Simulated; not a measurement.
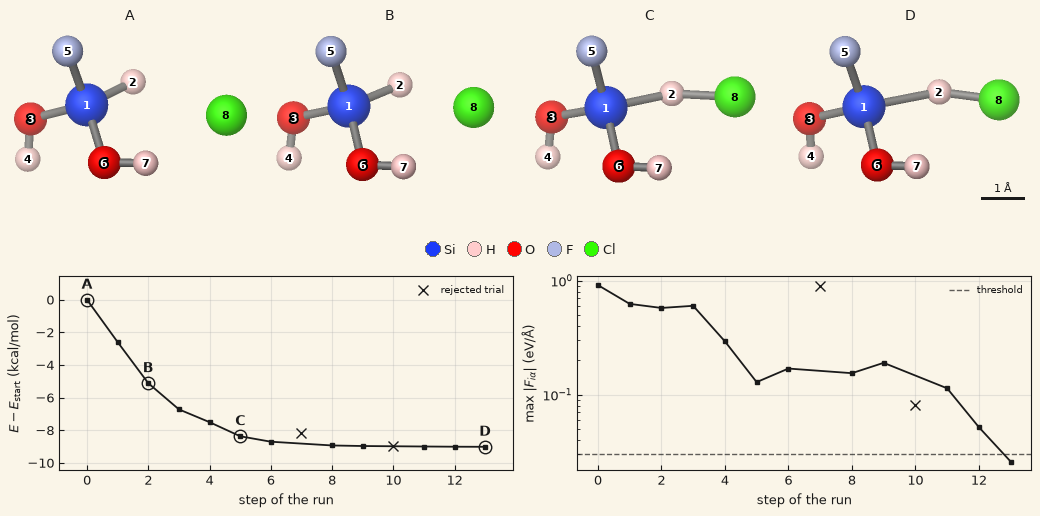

Frames of a relaxation of SiH3O2ClF (multiplicity 2), marked on the history of the run. Style: ball-and-stick. Shown at a tilt.

The run was meant to prepare an end point of a later path (reaction) calculation, from a guessed geometry; whether the relaxed structure still is that end point isn't judged here.

Computed with an electronic-structure code, UKS PBE-D4/cc-pVDZ. Settings: collinear spin; force threshold 0.03 eV/Å; at most 50 steps.

### What happens along the run?

The energy falls by 9.01 kcal/mol in 11 accepted moves (13 points after the start). Largest force component: 0.92 eV/Å at the start, 0.026 eV/Å at the end. The line search rejected the trial steps at points 7, 10 of the run, counted from 0. The largest moves after the best rigid fit, 0.73 Å, are those of H2 and Cl8. By element the largest moves are H 0.73 Å, Cl 0.73 Å, O 0.21 Å, Si 0.10 Å, F 0.07 Å. Some distances before and after: H2–Cl8 2.559 → 1.431 Å, Si1–H2 1.485 → 1.909 Å, Si1–Cl8 3.317 → 3.234 Å, Si1–O6 1.666 → 1.681 Å. New bonds form, among them: H2–Cl8 (2.56 → 1.43 Å). The run took 12 s on 4 threads of Intel(R) Xeon(R) 6975P-C (Granite Rapids), on a shared host, peak memory 0.23 GiB. From step 0 to 2: Cl8 moves most (0.38 Å), energy −5.11 kcal/mol. From step 2 to 5: H2 moves most (0.40 Å), energy −3.25 kcal/mol. From step 5 to 13: Cl8 moves most (0.25 Å), energy −0.65 kcal/mol.

| step | E − E(0), kcal/mol | largest force component, eV/Å | note |
| --- | --- | --- | --- |
| 0 | 0.00 | 0.9153 |  |
| 1 | -2.60 | 0.6264 |  |
| 2 | -5.11 | 0.5770 |  |
| 3 | -6.72 | 0.6025 |  |
| 4 | -7.50 | 0.2940 |  |
| 5 | -8.36 | 0.1292 |  |
| 6 | -8.70 | 0.1699 |  |
| 7 | -8.14 | 0.8967 | rejected |
| 8 | -8.93 | 0.1547 |  |
| 9 | -8.96 | 0.1906 |  |
| 10 | -8.95 | 0.0818 | rejected |
| 11 | -8.99 | 0.1140 |  |
| 12 | -9.00 | 0.0521 |  |
| 13 | -9.01 | 0.0260 |  |

Limits of the set-up: the start holds two separate molecules, 2.4 Å apart at their closest, whose relative position is a soft coordinate.
